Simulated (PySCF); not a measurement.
**C2H8Si, SMILES `C[SiH2]C`: what the electrons do**

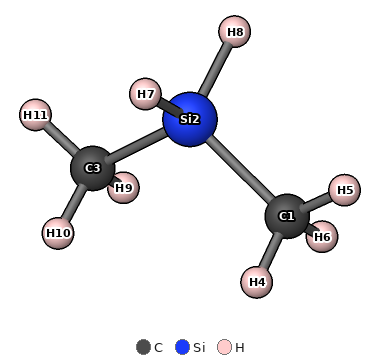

The molecule, with its atoms numbered as below. No frequency check shows the geometry to be a minimum.

Geometry (Å), atoms numbered from 1:

```
C1      -1.5493    0.5266    0.0019
Si2      0.0000   -0.5714    0.0000
C3       1.5492    0.5266   -0.0020
H4      -1.5810    1.1682    0.8782
H5      -2.4543   -0.0734   -0.0089
H6      -1.5833    1.1680   -0.8743
H7       0.0006   -1.4231    1.1976
H8      -0.0007   -1.4232   -1.1975
H9       1.5809    1.1682   -0.8783
H10      1.5830    1.1684    0.8742
H11      2.4542   -0.0733    0.0089
```

Part 1: Bonding charge

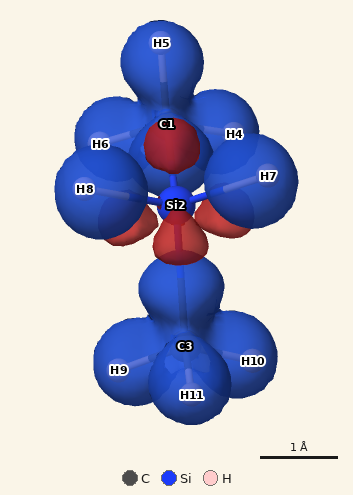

Deformation density (molecule less spherical, spin-averaged free atoms at the same positions), surfaces at ±0.09 e/Å³; blue: gain, red: loss.

Level of theory: PBE/def2-TZVP (PySCF), at a geometry from GFN2-xTB.

> How much density has each bond gained at its critical point, relative to the free atoms?

C1–H5 and C3–H11: +0.64 e/Å³ at the bond critical point (bond length 1.09 Å, Mayer order 1.0). C1–H4, C3–H9, C1–H6 and C3–H10: +0.64 e/Å³ at the bond critical point (bond length 1.09 Å, Mayer order 0.9). Si2–H7 and Si2–H8: +0.21 e/Å³ at the bond critical point (bond length 1.47 Å, Mayer order 0.9). Si2–C3 and C1–Si2: +0.17 e/Å³ at the bond critical point (bond length 1.90 Å, Mayer order 1.0). In all, 2.2 electrons gather in the regions of gain relative to the promolecule.

> Where do the Hirshfeld charges lie?

The highest Hirshfeld charge is on Si2 (+0.32 e), the lowest on C1 and C3 (−0.20 e).

```csv
atom,charge (e)
C1,−0.20
Si2,+0.32
C3,−0.20
H4,+0.04
H5,+0.04
H6,+0.04
H7,−0.08
H8,−0.08
H9,+0.04
H10,+0.04
H11,+0.04
```

Part 2: Bond critical points

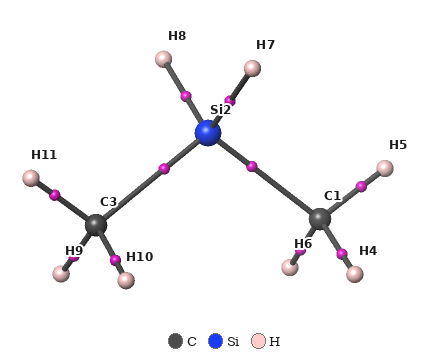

Molecular graph of the electron density (QTAIM): bond paths, bond critical points (magenta), ring points (cyan, if any); weak paths are dashed.

> How many critical points of each kind are there, and does the count close?

11 nuclei, 10 bond, 0 ring and 0 cage critical points: 11 − 10 + 0 − 0 = 1, as the Poincaré–Hopf relation requires.

> What does the calculation give at each kind of bond critical point?

| bond | length (Å) | ρ (a.u.) | ∇²ρ (a.u.) | ε | H (a.u.) |
| --- | --- | --- | --- | --- | --- |
| C1–H5 (2 alike) | 1.086 | 0.273 | −0.89 | 0.02 | −0.272 |
| C1–H4 (4 alike) | 1.087 | 0.273 | −0.89 | 0.02 | −0.271 |
| Si2–H7 (2 alike) | 1.470 | 0.123 | +0.16 | 0.00 | −0.076 |
| Si2–C3 (2 alike) | 1.899 | 0.115 | +0.14 | 0.01 | −0.069 |

> What kind of interaction is Si2–H7?

Polar or intermediate (positive Laplacian, negative energy density H): ρ = 0.123, ∇²ρ = +0.16, H = −0.076 a.u.

Part 3: Local ionisation energy

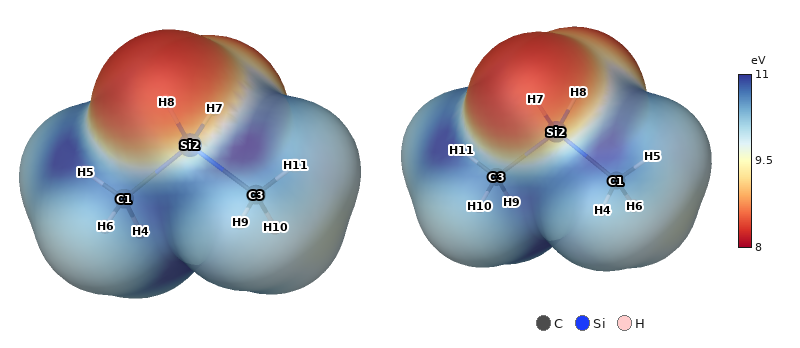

Average local ionisation energy on the surface of electron density 0.001 a.u. (back view left, front view right).

> Where are the most loosely bound electrons on this surface?

The lowest value is 8.3 eV, 1.5 Å from H8, and at like points elsewhere. Further minima include 9.7 eV, near H5 (1.81 Å), H6 (1.92 Å), H4 (1.92 Å) and C1 (1.98 Å), and at like points elsewhere. For comparison, the highest occupied orbital lies at −7.4 eV.

Part 4: In an electric field

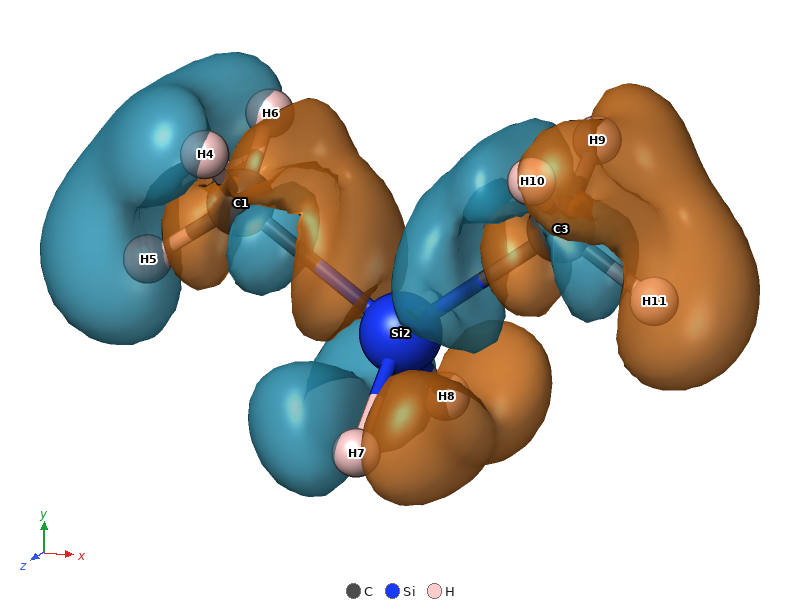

Change of the electron density in a uniform field of 0.21 V/Å, surfaces at ±0.0015 e/Å³ (light blue: gain, orange: loss).

PySCF calculation, PBE/def2-TZVP, gas phase; geometry: GFN2-xTB. A basis without diffuse functions makes polarisabilities too small.

> Along which Cartesian direction does the field point?

Along +x: electrons gather on the −x side, against the field.

> What dipole is induced, and what polarisability does it imply?

The induced dipole is 0.60 D (along the field); α along this axis, from the fields in both directions, is 59 bohr³ (8.8 Å³).

> Which atoms gain and lose the most charge?

Electrons gather most on H5 (Hirshfeld charge changes by −0.009 e) and leave H11 most (+0.009 e); 0.051 electrons are displaced in all.

Part 5: Removing or adding an electron

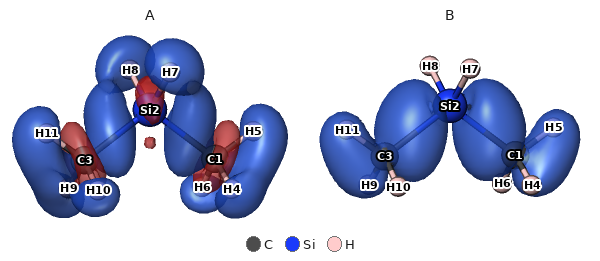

The Fukui function f⁻ from two separate SCF calculations and the density of the HOMO, at ±0.02 e/Å³ (blue positive, red negative).

Method: PBE/def2-TZVP; geometry: GFN2-xTB; program: PySCF.

> Which panel is which, and how good is the frozen-orbital picture?

A is f⁻ (it has negative regions), B the HOMO density. The HOMO lies on C1 and C3 (27 % each), Si2 (25 %) and H5 and H11 (6 % each); f⁻ (Hirshfeld-condensed) is largest on Si2 (0.19) and C1 and C3 (0.12 each); the vertical ionisation energy is 10.57 eV (the stability of the cation's solution wasn't checked). Relaxation shifts 35 % of the electron between atoms. The orbital energy is −7.40 eV.

Run times: 3 timed runs behind this (inputs of 11 atoms) needed 11 to 46 s of wall time each, on one thread of Intel Xeon 6975P-C (Granite Rapids). The hosts were shared with other jobs.
